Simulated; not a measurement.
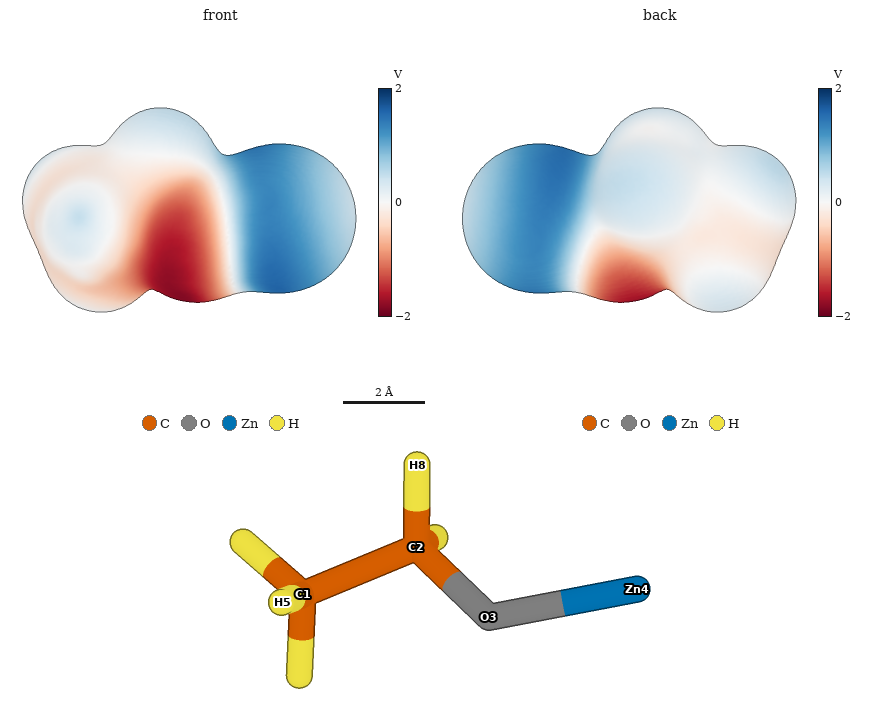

Figure. C2H5OZn (SMILES CC[O][Zn]) (doublet). The molecular electrostatic potential painted on the density surface at 0.002 e/bohr³, seen from the front and from behind; the colour scale runs from red (negative) to blue (positive). The bare structure is drawn below in the same view.

Geometry: BLYP-D3(BJ)/def2-SVP.

These are results of isolated molecule in a Gaussian basis; Kohn-Sham density functional theory, functional PBE0, not measurements.

```yaml
atoms:
  - { symbol: C, position_ang: [-0.3074, -0.6812, -1.0547] }
  - { symbol: C, position_ang: [0.4938, -0.9860, 0.2215] }
  - { symbol: O, position_ang: [-0.3668, -0.8179, 1.3344] }
  - { symbol: Zn, position_ang: [0.2237, -1.0950, 3.0951] }
  - { symbol: H, position_ang: [-0.6944, 0.3570, -1.0260] }
  - { symbol: H, position_ang: [0.3293, -0.8004, -1.9563] }
  - { symbol: H, position_ang: [-1.1740, -1.3672, -1.1367] }
  - { symbol: H, position_ang: [1.3806, -0.3034, 0.2601] }
  - { symbol: H, position_ang: [0.9011, -2.0266, 0.1496] }
```

Q: Where is the surface potential most negative and most positive?

A: The most negative region (about −1.8 V, or −42 kcal/mol for a unit charge) lies over O3, the most positive (about +1.5 V, or +35 kcal/mol for a unit charge) over Zn4. O3 is a likely acceptor of a hydrogen bond.

Q: What dipole moment does the calculation give?

A: Its dipole moment is 1.76 D.

Timing: the run behind this (9 atoms in its input) took 14 s (wall time) on 2 threads of Arm Neoverse V1. Launch command: `dft run input.yaml --threads 2 --pin off --max-ram 4350MiB --events-out events.jsonl --progress --plain --runs-dir runs`. The host was shared with other jobs. The program was a development build.
